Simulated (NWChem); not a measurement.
**Run report: SiH₂OF₂, single-point calculation**

System: SiH₂OF₂.
Method: TPSS/6-311+G**, RKS (NWChem 7.3.0).

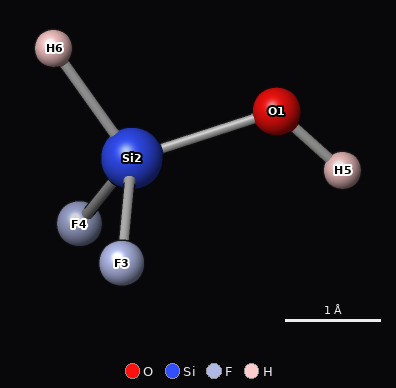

Fig. 1: The structure (ball-and-stick view, seen at a tilt; atoms are numbered from 1 in the order of the input).

Input:
```
start mol
title "F2H2OSi energy"
memory 2200 mb

geometry units angstroms noautosym nocenter noautoz
 O        0.020680       1.148550      -0.548720
 Si       0.114380      -0.225550       0.292880
 F        0.724780      -1.394450      -0.584720
 F       -1.322520      -0.729050       0.729780
 H       -0.484420       1.193650      -1.361820
 H        0.947080       0.006850       1.472580
end

basis "ao basis" spherical bse
 O library 6-311+G**
 Si library 6-311+G**
 F library 6-311+G**
 H library 6-311+G**
end

dft
 xc xtpss03 ctpss03
 grid fine
 convergence energy 1e-08
 maxiter 100
 mulliken
 noprint "final vectors analysis"
end

task dft energy
```

Run on 1 thread of AMD EPYC (Zen 5), 16 GiB of memory available, shared host.

Command:
```bash
nwchem mol.nw > mol.out
```

Output:
```
Northwest Computational Chemistry Package (NWChem) 7.3.0
             --------------------------------------------------------

           Job information
           ---------------

    nwchem branch   = 7.3.0
    use scalapack   = T
    input           = mol.nw
    prefix          = mol.
    data base       = ./mol.db
    status          = startup
    nproc           =        1

           Memory information
           ------------------

    heap     =     72089596 doubles =      550.0 Mbytes
    stack    =     72089601 doubles =      550.0 Mbytes
    global   =    144179200 doubles =     1100.0 Mbytes (distinct from heap & stack)
    total    =    288358397 doubles =     2200.0 Mbytes
    verify   = yes
    hardfail = no

           Directory information
           ---------------------

  0 permanent = .
  0 scratch   = .

                                NWChem Input Module
                                -------------------

                                  F2H2OSi energy
                                  --------------

 Scaling coordinates for geometry "geometry" by  1.889725989
 (inverse scale =  0.529177249)

                             Geometry "geometry" -> ""
                             -------------------------

 Output coordinates in angstroms (scale by  1.889725989 to convert to a.u.)

  No.       Tag          Charge          X              Y              Z
 ---- ---------------- ---------- -------------- -------------- --------------
    1 O                    8.0000     0.02068000     1.14855000    -0.54872000
    2 Si                  14.0000     0.11438000    -0.22555000     0.29288000
    3 F                    9.0000     0.72478000    -1.39445000    -0.58472000
    4 F                    9.0000    -1.32252000    -0.72905000     0.72978000
    5 H                    1.0000    -0.48442000     1.19365000    -1.36182000
    6 H                    1.0000     0.94708000     0.00685000     1.47258000

      Atomic Mass
      -----------

      O                 15.994910
      Si                27.976930
      F                 18.998400
      H                  1.007825

 Effective nuclear repulsion energy (a.u.)     188.4139632957

            Nuclear Dipole moment (a.u.)
            ----------------------------
        X                 Y               Z
 ---------------- ---------------- ----------------
    -5.9530903983   -22.4505116621     2.1294566275

            XYZ format geometry
            -------------------
     6
 geometry
 O                     0.02068000     1.14855000    -0.54872000
 Si                    0.11438000    -0.22555000     0.29288000
 F                     0.72478000    -1.39445000    -0.58472000
 F                    -1.32252000    -0.72905000     0.72978000
 H                    -0.48442000     1.19365000    -1.36182000
 H                     0.94708000     0.00685000     1.47258000

 ==============================================================================
                                internuclear distances
 ------------------------------------------------------------------------------
       center one      |      center two      | atomic units |  angstroms
 ------------------------------------------------------------------------------
    2 Si               |   1 O                |     3.05015  |     1.61407
    3 F                |   2 Si               |     2.99335  |     1.58401
    4 F                |   2 Si               |     2.99334  |     1.58401
    5 H                |   1 O                |     1.81088  |     0.95828
    6 H                |   2 Si               |     2.76384  |     1.46256
 ------------------------------------------------------------------------------
                         number of included internuclear distances:          5
 ==============================================================================

 ==============================================================================
                                 internuclear angles
 ------------------------------------------------------------------------------
        center 1       |       center 2       |       center 3       |  degrees
 ------------------------------------------------------------------------------
    2 Si               |   1 O                |   5 H                |   120.87
    1 O                |   2 Si               |   3 F                |   111.21
    1 O                |   2 Si               |   4 F                |   111.21
    1 O                |   2 Si               |   6 H                |   108.56
    3 F                |   2 Si               |   4 F                |   105.53
    3 F                |   2 Si               |   6 H                |   110.17
    4 F                |   2 Si               |   6 H                |   110.15
 ------------------------------------------------------------------------------
                            number of included internuclear angles:          7
 ==============================================================================

                      Basis "ao basis" -> "" (spherical)
                      -----
  [basis functions not shown]

 Summary of "ao basis" -> "" (spherical)
 ------------------------------------------------------------------------------
       Tag                 Description            Shells   Functions and Types
 ---------------- ------------------------------  ------  ---------------------
 O                         6-311+G**                10       22   5s4p1d
 Si                        6-311+G**                14       30   7s6p1d
 F                         6-311+G**                10       22   5s4p1d
 H                         6-311+G**                 4        6   3s1p

                                 NWChem DFT Module
                                 -----------------

                                  F2H2OSi energy

 Summary of "ao basis" -> "ao basis" (spherical)
 ------------------------------------------------------------------------------
       Tag                 Description            Shells   Functions and Types
 ---------------- ------------------------------  ------  ---------------------
 O                         6-311+G**                10       22   5s4p1d
 Si                        6-311+G**                14       30   7s6p1d
 F                         6-311+G**                10       22   5s4p1d
 H                         6-311+G**                 4        6   3s1p

  Caching 1-el integrals
  itol2e modified to match energy
  convergence criterion.
  tol_rho modified to match energy
  convergence criterion.

            General Information
            -------------------
          SCF calculation type: DFT
          Wavefunction type:  closed shell.
          No. of atoms     :     6
          No. of electrons :    42
           Alpha electrons :    21
            Beta electrons :    21
          Charge           :     0
          Spin multiplicity:     1
          Use of symmetry is: off; symmetry adaption is: off
          Maximum number of iterations: 100
          AO basis - number of functions:   108
                     number of shells:    52
          Convergence on energy requested:  1.00D-08
          Convergence on density requested:  1.00D-05
          Convergence on gradient requested:  5.00D-04

              XC Information
              --------------
                  TPSS metaGGA Exchange Functional  1.000
             TPSS03 metaGGA Correlation Functional  1.000

             Grid Information
             ----------------
          Grid used for XC integration:  fine
          Radial quadrature: Mura-Knowles
          Angular quadrature: Lebedev.
          Tag              B.-S. Rad. Rad. Pts. Rad. Cut. Ang. Pts.
          ---              ---------- --------- --------- ---------
          O                   0.60       70          10.0       590
          Si                  1.10      123          10.0       770
          F                   0.50       70          10.0       590
          H                   0.35       60          11.0       590
          Grid pruning is: on
          Number of quadrature shells:   453
          Spatial weights used:  Erf1

          Convergence Information
          -----------------------
          Convergence aids based upon iterative change in
          total energy or number of iterations.
          Levelshifting, if invoked, occurs when the
          HOMO/LUMO gap drops below (HL_TOL):  1.00D-02
          DIIS, if invoked, will attempt to extrapolate
          using up to (NFOCK): 10 stored Fock matrices.

                    Damping( 0%)  Levelshifting(0.5)       DIIS
                  --------------- ------------------- ---------------
          dE  on:    start            ASAP                start
          dE off:    2 iters        100 iters           100 iters

      Screening Tolerance Information
      -------------------------------
          Density screening/tol_rho:  1.00D-11
          AO Gaussian exp screening on grid/accAOfunc:  18
          CD Gaussian exp screening on grid/accCDfunc:  20
          XC Gaussian exp screening on grid/accXCfunc:  20
          Schwarz screening/accCoul:  1.00D-09

      Superposition of Atomic Density Guess
      -------------------------------------

 Sum of atomic energies:        -563.42990493

      Non-variational initial energy
      ------------------------------

 Total energy =    -564.345567
 1-e energy   =   -1157.401996
 2-e energy   =     404.642465
 HOMO         =      -0.487035
 LUMO         =       0.022042

   Time after variat. SCF:      0.3

     ---------------------------------------------
      Total Density - Mulliken Population Analysis
     ---------------------------------------------

    Atom       Charge   Shell Charges
 -----------   ------   -------------------------------------------------------
    1 O    8     8.81   1.08  0.91  1.02  1.02  2.31  0.78  1.71 -0.08  0.04  0.00
    2 Si  14    12.55   0.79  1.18  0.96  1.03  0.69  0.31  1.94  3.95  0.48  0.65  0.23  0.03  0.01  0.30
    3 F    9     9.49   1.08  0.92  1.21  1.10  2.55  0.88  1.83 -0.11  0.02  0.00
    4 F    9     9.49   1.08  0.92  1.21  1.10  2.55  0.88  1.83 -0.11  0.02  0.00
    5 H    1     0.59   0.20  0.25  0.08  0.05
    6 H    1     1.06   0.23  0.55  0.28  0.01
   Time prior to 1st pass:      0.3

 Grid_pts file          = ./mol.gridpts.0
 Record size in doubles =  12289        No. of grid_pts per rec  =   3070
 Max. records in memory =    126        Max. recs in file   = *********

           Memory utilization after 1st SCF pass:
           Heap Space remaining (MW):       36.98            36982140
          Stack Space remaining (MW):       72.09            72088860

   convergence    iter        energy       DeltaE   RMS-Dens  Diis-err    time
 ---------------- ----- ----------------- --------- --------- ---------  ------
 d= 0,ls=0.0,diis     1   -565.7907099578 -7.54D+02  1.53D-02  1.41D+00     1.3
 d= 0,ls=0.0,diis     2   -565.6510586031  1.40D-01  8.99D-03  3.19D+00     2.3
 d= 0,ls=0.0,diis     3   -565.9064557031 -2.55D-01  9.48D-04  6.48D-02     3.3
 d= 0,ls=0.0,diis     4   -565.9103991070 -3.94D-03  4.65D-04  2.91D-03     4.3
 d= 0,ls=0.0,diis     5   -565.9105869064 -1.88D-04  1.39D-04  7.20D-04     5.3
  Resetting Diis
 d= 0,ls=0.0,diis     6   -565.9106424431 -5.55D-05  3.77D-05  5.95D-05     6.4
 d= 0,ls=0.0,diis     7   -565.9106475519 -5.11D-06  9.14D-06  6.50D-07     7.4
 d= 0,ls=0.0,diis     8   -565.9106475524 -4.35D-10  4.68D-06  6.59D-07     8.5

         Total DFT energy =     -565.910647552367
      One electron energy =    -1159.933236276310
           Coulomb energy =      457.026423276412
    Exchange-Corr. energy =      -51.417797848147
 Nuclear repulsion energy =      188.413963295679

 Numeric. integr. density =       42.000000083743

     Total iterative time =      8.2s

     ---------------------------------------------
      Total Density - Mulliken Population Analysis
     ---------------------------------------------

    Atom       Charge   Shell Charges
 -----------   ------   -------------------------------------------------------
    1 O    8     8.51   1.08  0.91  0.98  1.00  2.09  0.82  1.63 -0.08  0.08  0.01
    2 Si  14    13.14   0.79  1.18  0.95  1.03  0.78  0.21  1.97  3.90  0.66  0.88  0.27  0.04  0.01  0.46
    3 F    9     9.27   1.08  0.92  1.18  1.08  2.35  0.91  1.80 -0.12  0.06  0.00
    4 F    9     9.27   1.08  0.92  1.18  1.08  2.35  0.91  1.80 -0.12  0.06  0.00
    5 H    1     0.71   0.27  0.33  0.06  0.07
    6 H    1     1.09   0.25  0.61  0.22  0.01

     -------------------------------------------
      Total Density - Lowdin Population Analysis
     -------------------------------------------

    Atom       Charge   Shell Charges
 -----------   ------   -------------------------------------------------------
    1 O    8     8.36   1.03  0.95  0.98  0.82  2.02  0.55  1.53  0.11  0.36  0.01
    2 Si  14    12.97   0.90  1.08  0.93  1.00  0.41  0.20  2.16  3.52  0.82  0.88  0.27  0.07  0.07  0.65
    3 F    9     9.36   1.03  0.96  1.19  0.99  2.32  0.69  1.66  0.14  0.38  0.00
    4 F    9     9.36   1.03  0.96  1.19  0.99  2.32  0.69  1.66  0.14  0.38  0.00
    5 H    1     0.88   0.27  0.33  0.09  0.20
    6 H    1     1.07   0.27  0.52  0.26  0.02

 center of mass
 --------------
 x =  -0.16558553 y =  -0.60915577 z =   0.05140771

 moments of inertia (a.u.)
 ------------------
         321.732616060930          14.903575930279          83.424879907430
          14.903575930279         256.758165588444          26.560480801695
          83.424879907430          26.560480801695         379.783801242776

     Multipole analysis of the density
     ---------------------------------

     L   x y z        total         alpha         beta         nuclear
     -   - - -        -----         -----         ----         -------
     0   0 0 0     -0.000000    -21.000000    -21.000000     42.000000

     1   1 0 0     -0.053333      2.949879      2.949879     -5.953090
     1   0 1 0      0.370853     11.410683     11.410683    -22.450512
     1   0 0 1     -0.273387     -1.201422     -1.201422      2.129457

     2   2 0 0    -22.500773    -50.152651    -50.152651     77.804529
     2   1 1 0     -0.965154      1.590923      1.590923     -4.147000
     2   1 0 1      2.489362     19.221275     19.221275    -35.953189
     2   0 2 0    -23.700065    -74.298030    -74.298030    124.895995
     2   0 1 1     -1.551081      8.209766      8.209766    -17.970614
     2   0 0 2    -19.112815    -37.237483    -37.237483     55.362151

 Task  times  cpu:        8.5s     wall:        8.5s
 Total times  cpu:        8.5s     wall:        8.5s
```

Summary:

- outcome: converged
- total energy: −565.910648 hartree
- basis functions: 108
- dipole moment: 1.18 D
- wall time: 9 s
- peak memory: 0.12 GiB
